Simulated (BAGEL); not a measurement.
# C2H2N2O (SMILES c1ncon1) at HF/6-31G(d) (density fitting with qzvpp-jkfit, spherical functions)

Aim: the vertical ionisation energy of C2H2N2O at HF/6-31G* (density fitting with qzvpp-jkfit, spherical functions), from 2 runs. 

Program for the calculation: BAGEL 1.2.2.

2 further runs of the same task are left out: 1 that didn't finish, 1 set aside as unsound or not needed.

## 1. The molecule

C2H2N2O has 7 atoms, charge 0, and is taken as a singlet. SMILES: `c1ncon1`. The shape is that of a GFN2-xTB optimisation.

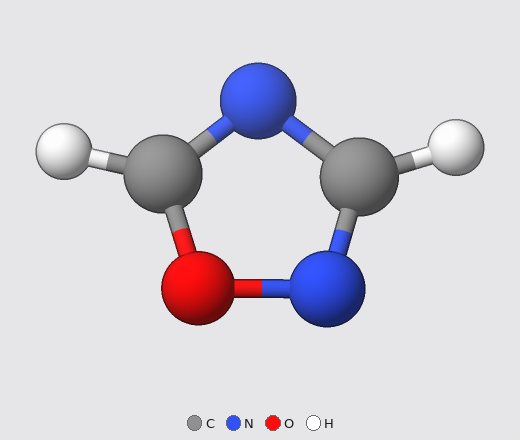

The structure, seen from a chosen angle (carbon grey, nitrogen blue, oxygen red, hydrogen white).

## 2. A single-point energy at HF/6-31G(d) (density fitting with qzvpp-jkfit, spherical functions)

The input, hf.json:

```json
{ "bagel": [

{
  "title": "molecule",
  "basis": "6-31gs.json",
  "df_basis": "qzvpp-jkfit",
  "angstrom": true,
  "geometry": [
    { "atom": "C", "xyz": [   -0.669300,    0.798840,    0.101020 ] },
    { "atom": "N", "xyz": [    0.334670,    0.313470,    0.879740 ] },
    { "atom": "C", "xyz": [    0.766100,   -0.686540,    0.181370 ] },
    { "atom": "O", "xyz": [    0.103640,   -0.846730,   -0.959140 ] },
    { "atom": "N", "xyz": [   -0.833900,    0.131600,   -1.000400 ] },
    { "atom": "H", "xyz": [   -1.265580,    1.645520,    0.367410 ] },
    { "atom": "H", "xyz": [    1.564370,   -1.356160,    0.429990 ] }
  ]
},
{ "title": "hf" },
{ "title": "print", "file": "orbitals.molden", "orbitals": true }

]}
```

The basis set 6-31G* is read from a file made from the Basis Set Exchange's data (not shown).

On the command line:

```
BAGEL_NUM_THREADS=1 BAGEL hf.json > hf.out
```

Log:

```text
* using 1 threads per process

  ===============================================================
  ===============================================================

  *** Geometry ***

  { "atom" : "C", "xyz" : [     -1.264794,      1.509589,      0.190900 ] },
  { "atom" : "N", "xyz" : [      0.632435,      0.592372,      1.662468 ] },
  { "atom" : "C", "xyz" : [      1.447719,     -1.297373,      0.342740 ] },
  { "atom" : "O", "xyz" : [      0.195851,     -1.600088,     -1.812512 ] },
  { "atom" : "N", "xyz" : [     -1.575843,      0.248688,     -1.890482 ] },
  { "atom" : "H", "xyz" : [     -2.391600,      3.109582,      0.694304 ] },
  { "atom" : "H", "xyz" : [      2.956231,     -2.562771,      0.812563 ] },

  Number of auxiliary basis functions:      417

  Since a DF basis is specified, we compute 2- and 3-index integrals:
    o Being stored without compression. Storage requirement is 0.018 GB

  Number of basis functions:       74
  Number of electrons      :       36

    * METHOD: MOLECULE                             0.16

  *** RHF ***

  === Nuclear Repulsion ===
   166.3706162646

      * DIIS with orbital gradients will be used.

  === RHF iteration (6-31gs.json) ===
      0       -260.42724091          0.01927165           0.03
      1       -260.55283782          0.01139459           0.03
      2       -260.59488109          0.00193517           0.03
      3       -260.59708901          0.00063896           0.03
      4       -260.59729549          0.00024552           0.03
      5       -260.59735351          0.00012957           0.03
      6       -260.59737153          0.00006705           0.03
      7       -260.59737739          0.00002160           0.03
      8       -260.59737789          0.00000818           0.03
      9       -260.59737792          0.00000340           0.03
     10       -260.59737793          0.00000144           0.03
     11       -260.59737793          0.00000072           0.03
     12       -260.59737793          0.00000031           0.03
     13       -260.59737793          0.00000014           0.03
     14       -260.59737793          0.00000007           0.03
     15       -260.59737793          0.00000004           0.03
     16       -260.59737793          0.00000002           0.03
     17       -260.59737793          0.00000001           0.03
    * SCF iteration converged.

    * Permanent dipole moment:
           (   -0.379698,     0.108579,    -0.391770) a.u.

    * METHOD: HF                                   0.68

    * METHOD: PRINT                                0.01

  ===============================================================
```

Run time: 0.99 s. Hardware: 1 thread of Arm Neoverse V1, shared host; peak memory 0.091 GiB.

## 3. The doublet cation

The input, calc.json:

```json
{ "bagel" : [

{
  "title" : "molecule",
  "basis" : "6-31gs.json",
  "df_basis" : "qzvpp-jkfit",
  "angstrom" : true,
  "geometry" : [
    { "atom" : "C", "xyz" : [      -0.669300,       0.798840,       0.101020 ] },
    { "atom" : "N", "xyz" : [       0.334670,       0.313470,       0.879740 ] },
    { "atom" : "C", "xyz" : [       0.766100,      -0.686540,       0.181370 ] },
    { "atom" : "O", "xyz" : [       0.103640,      -0.846730,      -0.959140 ] },
    { "atom" : "N", "xyz" : [      -0.833900,       0.131600,      -1.000400 ] },
    { "atom" : "H", "xyz" : [      -1.265580,       1.645520,       0.367410 ] },
    { "atom" : "H", "xyz" : [       1.564370,      -1.356160,       0.429990 ] }
  ]
},

{ "title" : "uhf", "charge" : 1, "nopen" : 1 },

{ "title" : "print", "file" : "orbitals.molden", "orbitals" : true }

]}
```

The basis set 6-31G* is read from a file made from the Basis Set Exchange's data (not shown).

On the command line:

```
BAGEL_NUM_THREADS=1 BAGEL calc.json > calc.out
```

Log:

```text
* using 1 threads per process

  ===============================================================
  ===============================================================

  *** Geometry ***

  { "atom" : "C", "xyz" : [     -1.264794,      1.509589,      0.190900 ] },
  { "atom" : "N", "xyz" : [      0.632435,      0.592372,      1.662468 ] },
  { "atom" : "C", "xyz" : [      1.447719,     -1.297373,      0.342740 ] },
  { "atom" : "O", "xyz" : [      0.195851,     -1.600088,     -1.812512 ] },
  { "atom" : "N", "xyz" : [     -1.575843,      0.248688,     -1.890482 ] },
  { "atom" : "H", "xyz" : [     -2.391600,      3.109582,      0.694304 ] },
  { "atom" : "H", "xyz" : [      2.956231,     -2.562771,      0.812563 ] },

  Number of auxiliary basis functions:      417

  Since a DF basis is specified, we compute 2- and 3-index integrals:
    o Being stored without compression. Storage requirement is 0.018 GB

  Number of basis functions:       74
  Number of electrons      :       36

    * METHOD: MOLECULE                             0.16

  *** Open-shell HF ***

  === Nuclear Repulsion ===
   166.3706162646

      * DIIS with orbital gradients will be used.

  === UHF iteration (6-31gs.json) ===
      0       -260.07228341          0.03819920           0.06
      1       -260.19748145          0.01982906           0.07
      2       -260.22296404          0.01148000           0.07
      3       -260.23537541          0.00180941           0.06
      4       -260.23676216          0.00085732           0.07
      5       -260.23724976          0.00050000           0.06
      6       -260.23755917          0.00022667           0.06
      7       -260.23762736          0.00017534           0.06
      8       -260.23767000          0.00013668           0.07
      9       -260.23772763          0.00010514           0.07
     10       -260.23778054          0.00006584           0.07
     11       -260.23781236          0.00005006           0.07
     12       -260.23783463          0.00002958           0.07
     13       -260.23784395          0.00001347           0.06
     14       -260.23784501          0.00000446           0.07
     15       -260.23784535          0.00000381           0.06
     16       -260.23784553          0.00000234           0.07
     17       -260.23784563          0.00000172           0.06
     18       -260.23784569          0.00000079           0.07
     19       -260.23784570          0.00000053           0.07
     20       -260.23784570          0.00000044           0.06
     21       -260.23784570          0.00000041           0.07
     22       -260.23784570          0.00000028           0.07
     23       -260.23784570          0.00000012           0.07
     24       -260.23784570          0.00000010           0.07
     25       -260.23784570          0.00000007           0.06
     26       -260.23784570          0.00000005           0.07
     27       -260.23784570          0.00000002           0.06
     28       -260.23784570          0.00000002           0.07
     29       -260.23784570          0.00000001           0.07
    * SCF iteration converged.

    * S^2 (UHF) is 0.7871

    * Permanent dipole moment:
           (   -0.188621,    -0.122071,    -0.423607) a.u.

    * METHOD: UHF                                  2.07

    * METHOD: PRINT                                0.01

  ===============================================================
```

It took 2.4 s on 1 thread of Arm Neoverse V1, shared host; peak memory 0.091 GiB.

## 4. Outcome

Level: HF/6-31G* (density fitting with qzvpp-jkfit, spherical functions).

| quantity | value |
| --- | --- |
| singlet C2H2N2O: total energy | -260.59738 Eh |
| singlet C2H2N2O: dipole moment | 1.41 D |
| singlet C2H2N2O: HOMO energy | -11.21 eV |
| singlet C2H2N2O: LUMO energy | 3.43 eV |
| singlet C2H2N2O: HOMO–LUMO gap | 14.65 eV |
| doublet cation: total energy | -260.23785 Eh |
| doublet cation: ⟨S²⟩ | 0.787 |
| vertical ionisation energy (to the doublet cation) | 9.783 eV |

The vertical ionisation energy comes to 9.78 eV (226 kcal/mol). −ε(HOMO) before ionisation, 11.21 eV, is 1.43 eV above this ionisation energy.
